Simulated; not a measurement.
**What a change does: single-point calculation on Ca$_{2}$O**

System: Ca$_{2}$O (6 atoms in the cell).
Method of the first run: DFT PBE, scalar-relativistic, plane waves, PAW, spin-polarised.

The structure was made by swapping elements on the sites of another compound; it need not be a known phase. Text and figures count atoms from 1; the logs count them from 0 in places.

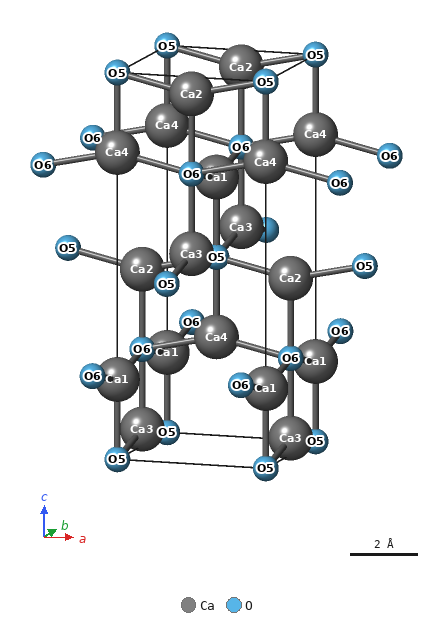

Fig. 1: The structure as given in the input (ball-and-stick view of the cell 2 times as large as that of the calculation, set on its symmetry axes, seen slightly off an axis; bonded neighbours outside the cell are drawn too; atoms are numbered from 1 in the order of the input). Near neighbours in the crystal (not all of them lie inside the picture): Ca has 3 O at 2.42 to 2.46 Å; O has 6 Ca at 2.42 to 2.46 Å.

**Input file, the first run**
```yaml
crystal:
  lattice:
    - [-2.3690329577, 2.3690329577, 5.954816264]
    - [2.3690329577, -2.3690329577, 5.954816264]
    - [2.3690329577, 2.3690329577, -5.954816264]
  atoms:
    - { symbol: Ca, position: [0.2066, 0.2066, 0.0] }
    - { symbol: Ca, position: [0.9566, 0.4566, 0.5] }
    - { symbol: Ca, position: [0.5434, 0.0434, 0.5] }
    - { symbol: Ca, position: [0.7934, 0.7934, 0.0] }
    - { symbol: O, position: [0.0, 0.0, 0.0], spin: 1.0 }
    - { symbol: O, position: [0.75, 0.25, 0.5], spin: 1.0 }
basis:
  ecutwfc: 420
kpoints:
  mp_grid: { grid: [6, 6, 6] }
hamiltonian:
  xc: pbe
scf:
  occupations: { method: gaussian, width: 0.1 }
  lower_state_search: "off"
output:
  forces: true
  stress: true
  eigenvalues: true
  populations: true
magnetization:
  spin_polarized: true
```

Command:
```bash
dft run input.yaml --threads 1 --pin off --max-ram 2560MiB --backend cpu --events-out ev --progress --plain --runs-dir out
```

Hardware: 1 thread of Intel Xeon (Sapphire Rapids), 192 GiB of memory available, shared host.

**Output, shortened to warnings, some set-up lines, iterations and results (the first run)**
```
WARN: the starting moments were not kept: the SCF closed with an absolute magnetisation of 1.1e-5 μB, where they sum to 2 μB in size (2 sites). That is at most 0.1 of that sum. Measured as dr2_m measures the in/out step, that magnetisation stands 3.9e-12 eV from none, at or under the dr2_threshold of 1.0e-7 eV: it is no larger than a step whose dr2_m would equal this threshold. The system may …
Basis set: ecut = 420 eV, 2603 PW (Γ), FFT grids on a1+a3, a2+a3, a3, exchange–correlation on 64×64×96 points (8 copies of the dense FFT grid, shifted against one another)
Symmetry: 16 space group operations
k-points: 30 of 216
Initial density: superposition of atomic densities (chi_scale 0.1, normalization cell, long waves kept (reshape's long-wave potential 0.02 eV rms))
[...]
SCF iter   1: F=—  HF=-8411.319181 eV  |F-HF|=—  |Δ(HF+E_count)|=         —  Δρ=8.69e-2 (↑8.69e-2 ↓4.11e-2)  dr2=2.26e1  dr2_m=8.83e-1  M=0.176 μB ∫|m|=0.848 μB  β_m=0.30  …
SCF iter   2: F=—  HF=-8407.689246 eV  |F-HF|=—  |Δ(HF+E_count)|=    3.63e0  Δρ=3.27e-2 (↑3.27e-2 ↓1.95e-2)  dr2=1.61e0  dr2_m=6.23e-1  M=0.079 μB ∫|m|=0.540 μB  β_m=0.30  …
SCF iter   3: F=—  HF=-8407.621292 eV  |F-HF|=—  |Δ(HF+E_count)|=   6.80e-2  Δρ=2.02e-2 (↑1.92e-2 ↓2.02e-2)  dr2=5.21e-1  dr2_m=3.86e-1  M=0.051 μB ∫|m|=0.406 μB  β_m=0.30  …
SCF iter   4: F=—  HF=-8407.671024 eV  |F-HF|=—  |Δ(HF+E_count)|=   4.97e-2  Δρ=1.60e-2 (↑1.25e-2 ↓1.60e-2)  dr2=7.45e-2  dr2_m=2.34e-1  M=0.034 μB ∫|m|=0.311 μB  β_m=0.30  …
SCF iter   5: F=—  HF=-8407.714466 eV  |F-HF|=—  |Δ(HF+E_count)|=   4.34e-2  Δρ=1.15e-2 (↑1.15e-2 ↓1.00e-2)  dr2=2.58e-2  dr2_m=1.37e-1  M=0.027 μB ∫|m|=0.252 μB  β_m=0.30  …
[... 8 lines ...]
SCF iter  14: F=-8407.781650 eV  HF=-8407.781650 eV  |F-HF|=1.07e-8  |Δ(HF+E_count)|=   4.76e-8  Δρ=1.37e-6 (↑1.13e-6 ↓1.37e-6)  dr2=5.46e-10  dr2_m=1.85e-9  M=0.002 μB …
SCF iter  15: F=-8407.781650 eV  HF=-8407.781650 eV  |F-HF|=5.77e-9  |Δ(HF+E_count)|=   3.84e-8  Δρ=9.44e-7 (↑9.44e-7 ↓8.43e-7)  dr2=9.84e-11  dr2_m=9.67e-10  M=0.001 μB …
SCF iter  16: F=-8407.781650 eV  HF=-8407.781650 eV  |F-HF|=1.64e-9  |Δ(HF+E_count)|=   3.26e-8  Δρ=5.20e-7 (↑5.20e-7 ↓4.46e-7)  dr2=5.18e-11  dr2_m=2.77e-10  M=0.001 μB …
SCF iter  17: F=-8407.781650 eV  HF=-8407.781650 eV  |F-HF|=1.82e-11  |Δ(HF+E_count)|=   1.25e-8  Δρ=6.87e-8 (↑6.27e-8 ↓6.87e-8)  dr2=1.05e-11  dr2_m=2.38e-12  M=0.000 μB …
SCF 1 converged in 17 iterations: F = -8407.781650 eV  dr2 = 1.05e-11
SCF converged after 17 iterations
Magnetization: 0.0000 μB (26.0000 up, 26.0000 down)
Absolute magnetization: 0.0000 μB (∫|ρ↑−ρ↓|, with the PAW one-centre terms)
Spin contamination: 0.0000 ħ² per cell (⟨S²⟩ above its minimum at these occupations)
Per-site moments (μB) at R_I (Å): [(5.210562346064176e-7, 1.0002151176192309), (5.210562346539695e-7, 1.0002151176192309), (5.210562345234274e-7, 1.0002151176192309), (5.210562344567697e-7, 1.0002151176192309), (-4.054382480421935e-7, 1.0002151176192309), (-4.054382479396286e-7, 1.0002151176192309)]
Free energy (F): -8407.781650 eV
Harris-Foulkes:  -8407.781650 eV  (|F-HF|=1.82e-11)
Internal energy: -8407.764089 eV  (E = F + TS)
E sigma→0 (E₀):  -8407.772869 eV
Entropy (-TS):   -0.017562 eV (-2.927 meV/atom)
Fermi energy:    7.890580 eV
--- Per-component energies (eV) ---
  E_band       = -603.763971
  E_kinetic    = 1464.049037
  E_local      = -4033.405781  (includes V_loc(G=0)·N_el)
  E_nonlocal   = 350.322660
  E_hartree    = 1409.909581
  E_xc         = -698.657738
  E_vxc        = -875.855004  (∫ρ·V_xc dr)
  E_paw        = -3748.846263  (= ΣΔE_a)
  E_vpaw       = -328.698880  (= ΣTr[D̂ρ^β])
  E_aug_tail   = 0.004802  (compensation charges beyond the density's cutoff)
  E_ewald      = -3151.140386
  E_smearing   = -0.017562  (= −TS)
  E_closure    = 0.000000  (closes the sum)
  Σ components = -8407.781650   (vs F -8407.781650, Δ=0.00e0)
--- Forces (eV/Å), atoms counted from 1 ---
  atom   1  Ca    -0.00000000     0.00000000     0.69861278
  atom   2  Ca    -0.00000000     0.00000000     0.69861278
  atom   3  Ca     0.00000000     0.00000000    -0.69861278
  atom   4  Ca     0.00000000     0.00000000    -0.69861278
  atom   5  O      0.00000000     0.00000000     0.00000000
  atom   6  O      0.00000000     0.00000000     0.00000000
  max |Σ_I F_I| component: 3.33e-16 eV/Å
--- Stress (GPa, compression-positive) ---
        1.011506       0.000000       0.000000
        0.000000       1.011506       0.000000
       -0.000000       0.000000      -1.415767
  P = ⅓ Tr σ = 0.2024 GPa (2.024 kbar)
--- Löwdin populations: 6 sites ---
  site symbol       q [e]    m [muB]
     0     Ca      8.8286     0.0000
     1     Ca      8.8286     0.0000
     2     Ca      8.8286     0.0000
     3     Ca      8.8286     0.0000
     4      O      7.3876    -0.0000
     5      O      7.3876    -0.0000
  spilling = 0.036743 (of n_electrons = 52.000000)
```

For the second run the input was changed thus:
```diff
-    - { symbol: O, position: [0.0, 0.0, 0.0], spin: 1.0 }
-    - { symbol: O, position: [0.75, 0.25, 0.5], spin: 1.0 }
+    - { symbol: O, position: [0.0, 0.0, 0.0] }
+    - { symbol: O, position: [0.75, 0.25, 0.5] }
-  populations: true
-magnetization:
-  spin_polarized: true
```

Predict how the results change.

The energy is the same within 0.01 meV per atom. The SCF takes 7 iterations against 17. On the same kind of shared host the second run took about 0.19 times as long. The two runs start from different initial densities, which also moves the count.

**Output, shortened to warnings, some set-up lines, iterations and results (the second run)**
```
Basis set: ecut = 420 eV, 2603 PW (Γ), FFT grids on a1+a3, a2+a3, a3, exchange–correlation on 64×64×96 points (8 copies of the dense FFT grid, shifted against one another)
Symmetry: 16 space group operations
k-points: 30 of 216
Initial density: superposition of atomic densities (neutral atoms: chi_scale 0, normalization atom), corrected by the library's trained network
[...]
SCF iter   1: F=—  HF=-8407.782903 eV  |F-HF|=—  |Δ(HF+E_count)|=         —  Δρ=2.30e-3  dr2=1.20e-2  ethr=1.77e-3  ⟨swp⟩=9.2  Hψ=4890  notcnv=0
SCF iter   2: F=—  HF=-8407.782639 eV  |F-HF|=—  |Δ(HF+E_count)|=   2.65e-4  Δρ=1.32e-3  dr2=5.02e-3  ethr=2.32e-5  ⟨swp⟩=2.0  Hψ=1402  notcnv=0
SCF iter   3: F=—  HF=-8407.782122 eV  |F-HF|=—  |Δ(HF+E_count)|=   5.17e-4  Δρ=8.29e-4  dr2=1.68e-3  ethr=9.66e-6  ⟨swp⟩=2.9  Hψ=1601  notcnv=0
SCF iter   4: F=—  HF=-8407.781764 eV  |F-HF|=—  |Δ(HF+E_count)|=   3.58e-4  Δρ=3.80e-4  dr2=2.06e-4  ethr=3.23e-6  ⟨swp⟩=2.0  Hψ=1219  notcnv=0
SCF iter   5: F=—  HF=-8407.781723 eV  |F-HF|=—  |Δ(HF+E_count)|=   4.17e-5  Δρ=1.08e-4  dr2=1.70e-5  ethr=3.96e-7  ⟨swp⟩=2.0  Hψ=1228  notcnv=0
SCF iter   6: F=—  HF=-8407.781650 eV  |F-HF|=—  |Δ(HF+E_count)|=   7.26e-5  Δρ=3.00e-5  dr2=1.36e-6  ethr=3.28e-8  ⟨swp⟩=2.0  Hψ=1170  notcnv=0
SCF iter   7: F=-8407.781650 eV  HF=-8407.781650 eV  |F-HF|=3.40e-8  |Δ(HF+E_count)|=   3.72e-7  Δρ=6.84e-6  dr2=6.09e-8  ethr=1.92e-10  ⟨swp⟩=8.3  Hψ=4878  notcnv=0
SCF 1 converged in 7 iterations: F = -8407.781650 eV  dr2 = 6.09e-8
SCF converged after 7 iterations
Free energy (F): -8407.781650 eV
Harris-Foulkes:  -8407.781650 eV  (|F-HF|=3.40e-8)
Internal energy: -8407.764090 eV  (E = F + TS)
E sigma→0 (E₀):  -8407.772870 eV
Entropy (-TS):   -0.017561 eV (-2.927 meV/atom)
Fermi energy:    7.890537 eV
--- Per-component energies (eV) ---
  E_band       = -603.763670
  E_kinetic    = 1464.049240
  E_local      = -4033.406188  (includes V_loc(G=0)·N_el)
  E_nonlocal   = 350.322781
  E_hartree    = 1409.909775
  E_xc         = -698.657752
  E_vxc        = -875.855014  (∫ρ·V_xc dr)
  E_paw        = -3748.846362  (= ΣΔE_a)
  E_vpaw       = -328.698591  (= ΣTr[D̂ρ^β])
  E_aug_tail   = 0.004802  (compensation charges beyond the density's cutoff)
  E_ewald      = -3151.140386
  E_smearing   = -0.017561  (= −TS)
  E_closure    = -0.000000  (closes the sum)
  Σ components = -8407.781650   (vs F -8407.781650, Δ=0.00e0)
--- Forces (eV/Å), atoms counted from 1 ---
  atom   1  Ca    -0.00000000     0.00000000     0.69861598
  atom   2  Ca     0.00000000     0.00000000     0.69861598
  atom   3  Ca     0.00000000    -0.00000000    -0.69861598
  atom   4  Ca     0.00000000    -0.00000000    -0.69861598
  atom   5  O      0.00000000    -0.00000000     0.00000000
  atom   6  O      0.00000000    -0.00000000     0.00000000
  max |Σ_I F_I| component: 1.11e-16 eV/Å
--- Stress (GPa, compression-positive) ---
        1.011586       0.000000       0.000000
        0.000000       1.011586      -0.000000
        0.000000       0.000000      -1.415828
  P = ⅓ Tr σ = 0.2024 GPa (2.024 kbar)
```

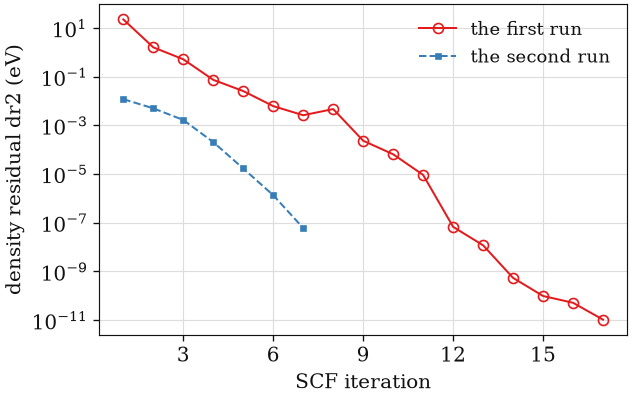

Fig. 2: Convergence of the two runs: density residual dr2 against the SCF iteration. The first run takes 17 iterations in all, and the second run takes 7.

**The two runs side by side**

| quantity | the first run | the second run |
| --- | --- | --- |
| outcome | converged | converged |
| free energy per atom (eV) | −1401.2969 | −1401.2969 |
| energy per atom, smearing taken to zero (eV) | −1401.2955 | −1401.2955 |
| gap on the mesh (eV) | 0.00 | 0.00 |
| net moment of the cell (μB) | 0.00 | – |
| absolute moment of the cell (μB) | 0.00 | – |
| pressure (GPa) | 0.20 | 0.20 |
| largest force (eV/Å) | 0.699 | 0.699 |
| SCF iterations | 17 | 7 |
| irreducible k-points | 30 | 30 |
| plane waves at Γ | 2603 | 2603 |
| wall time (shared host) | 30 s | 5.8 s |

For the first run: Warnings: some starting moments were not kept.
